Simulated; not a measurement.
AlBH2Si (charge +1, doublet)

```xyz
5

Al   -1.3986    1.1930    2.0686
B    -0.9212    0.7819   -0.0306
Si    0.9647    0.9826   -0.4816
H    -1.7140    1.6620   -0.2859
H    -1.3937   -0.3150    0.1741
```

Geometry: B3LYP/6-31G*.

Computed with isolated molecule in a Gaussian basis; Kohn-Sham density functional theory, functional PBE0.

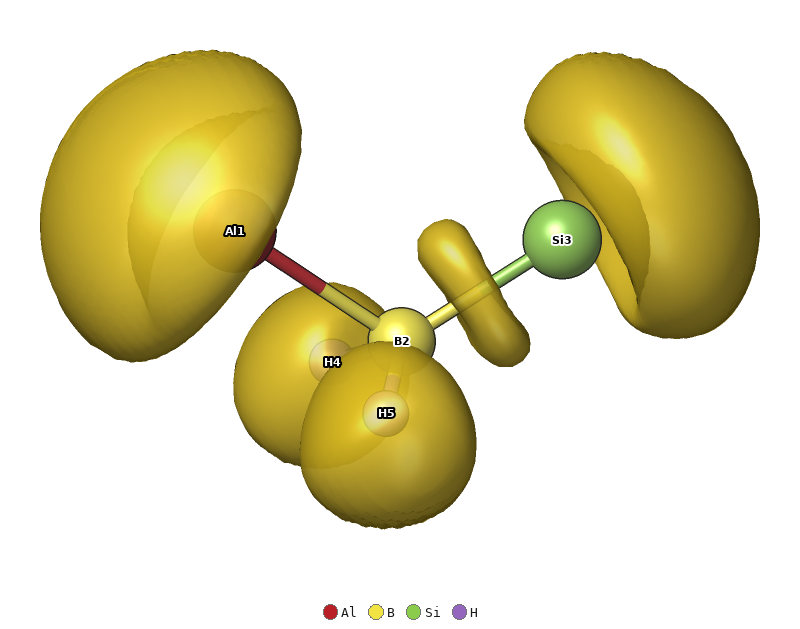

Figure 1. Isosurface of the electron localisation function at 0.85 (yellow), seen at a tilt. Core shells and regions of very low density are left out.

Q: What do the ELF domains correspond to?

A: At this value the surface marks out one region between bonded B–Si atoms (shared pairs), two regions around hydrogen nuclei, one lobe on Al, pointing away from the bonds (non-bonding electrons) and one lobe on Si, pointing away from the bonds (non-bonding electrons).


Si–B (1.95 Å): the ELF peaks at about 0.95 between the atoms; a shared electron pair. Al–B (2.19 Å): the ELF peaks at about 0.60 in the valence shell of B, 1.0 Å from its nucleus, and is about 0.60 at the midpoint.

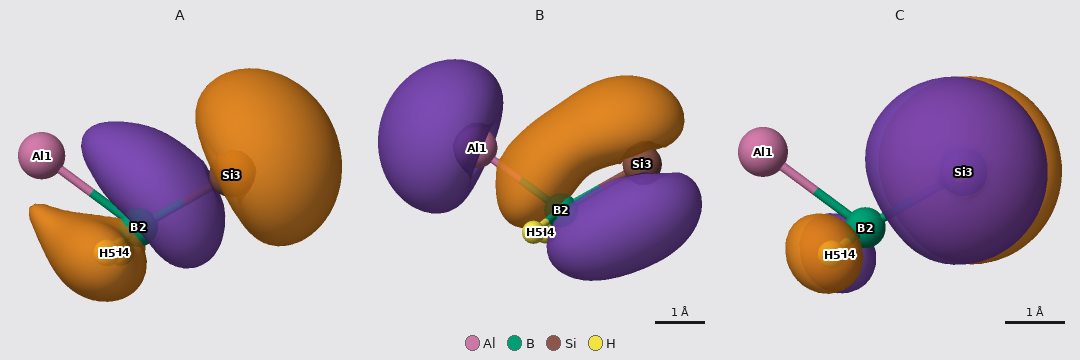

Figure 2. Three frontier orbitals at ±0.08 Å⁻³ᐟ² (orange and purple are the two phases), in no order.

Q: Order the three orbitals by energy and name them. All are α orbitals.

A: A is the HOMO−1 (α) (−12.21 eV). It lies mainly on Si3 (about 65 %) and B2 (about 25 %). B is the HOMO (α) (−11.39 eV). It lies mainly on Al1 (about 40 %), Si3 (about 35 %) and B2 (about 20 %). C is the LUMO (α) (−7.97 eV). By Hirshfeld shares it lies mainly on Si3 (about 85 %).

Q: What is the gap between the highest occupied and lowest empty α orbitals?

A: 3.42 eV between the orbital energies.

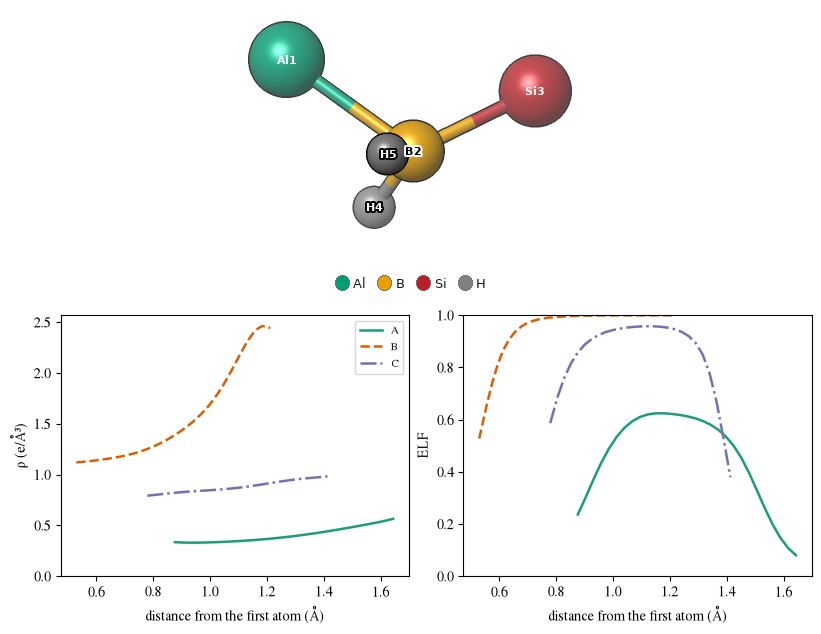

Figure 3. Electron density and electron localisation function along straight lines between neighbouring atoms. The curves leave out the atomic cores. The structure is drawn too.

Q: Which curve belongs to which contact (Al–B, B–H and Si–B)? The first atom named is at distance zero.

A: Curve A: Al–B (2.19 Å): ρ is about 0.34 e/Å³ halfway; the ELF peaks at about 0.60 in the valence shell of B, 1.0 Å from its nucleus, and is about 0.60 at the midpoint. Curve B: B–H (1.21 Å): the density is about 1.1 e/Å³ at the midpoint; the ELF climbs to about 1 towards the hydrogen, as it does in any bond to H: an ordinary covalent bond to hydrogen. Curve C: Si–B (1.95 Å): ρ is about 0.84 e/Å³ halfway; the ELF peaks at about 0.95 between the atoms (localised, covalent bonding).

Timing: the run behind this (5 atoms in its input) needed 14 s of wall time on one thread of Arm Neoverse V2. Launch command: `dft run input.yaml --threads 1 --pin off --max-ram 2610MiB --events-out events.jsonl --progress --plain --runs-dir runs`. The host was shared with other jobs. The program was a development build.
